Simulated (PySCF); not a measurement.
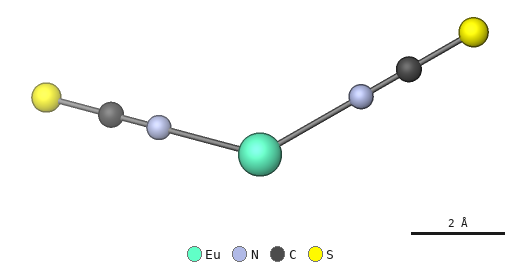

Starting structure of EuC$_{2}$N$_{2}$S$_{2}$. The picture is a ball-and-stick view, seen at a tilt.

These are results of RKS PBE0, Eu lcecp-0-SVP with ECP53, N def2-SVP, C def2-SVP, S def2-SVP; non-relativistic Hamiltonian with scalar-relativistic core potentials; density fitting (PySCF), not measurements.

The input:
```
mol = gto.M(atom='''
Eu     0.00000     0.00000    -0.75856
N      2.29620    -0.00000     0.26904
C      3.38240    -0.00000     0.75514
S      4.85190    -0.00000     1.41284
N     -2.29620     0.00000     0.26904
C     -3.38240     0.00000     0.75514
S     -4.85190     0.00000     1.41284''',
    basis={'Eu': 'lcecp-0-SVP', 'N': 'def2-SVP', 'C': 'def2-SVP', 'S': 'def2-SVP'},
    ecp={'Eu': 'lcecp-0-SVP'},
    charge=0, spin=0)
mf = dft.RKS(mol, xc='PBE0')
mf.grids.atom_grid = (50, 194)  # f atoms: at least (60, 302), unpruned
mf = mf.density_fit()  # Eu AutoAux, N def2-universal-JKFIT, C def2-universal-JKFIT, S def2-universal-JKFIT
mf.conv_tol = 1e-08; mf.max_cycle = 55
mf.kernel(dm0)
# quasi-Newton relaxation in Cartesian coordinates to a largest gradient under 0.00045 Eh/bohr, steps kept in the point group
```

Run as
```bash
OMP_NUM_THREADS=2 python run.py
```

Where does the relaxation end?

The atom that moves furthest after the best rigid fit is Eu1 (0.15 Å). By element the largest moves are Eu 0.15 Å, S 0.11 Å, N 0.11 Å, C 0.10 Å. Some distances before and after: Eu1–N2 2.516 → 2.352 Å, C3–S4 1.610 → 1.592 Å, N2–C3 1.190 → 1.199 Å. Bond angles that change, for instance: N2–Eu1–N5 131.8° → 136.2°. Over 4 geometry steps the energy falls by 0.267 eV. Largest force component: 1.7 eV/Å at the start, 0.012 eV/Å at the end.

The structure at the end:

```xyz
7

Eu    0.0000    0.0000   -0.6084
N     2.1820    0.0000    0.2694
C     3.2851    0.0000    0.7391
S     4.7543    0.0000    1.3534
N    -2.1820    0.0000    0.2694
C    -3.2851    0.0000    0.7391
S    -4.7543    0.0000    1.3534
```

After the run, drawn alike:

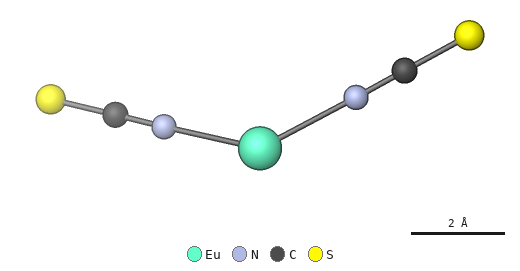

Time and hardware: the PySCF run behind this (7 atoms in its input) took 45 s of wall time on 2 threads of AMD EPYC 7R43 (Zen 3). The host was shared with other jobs.
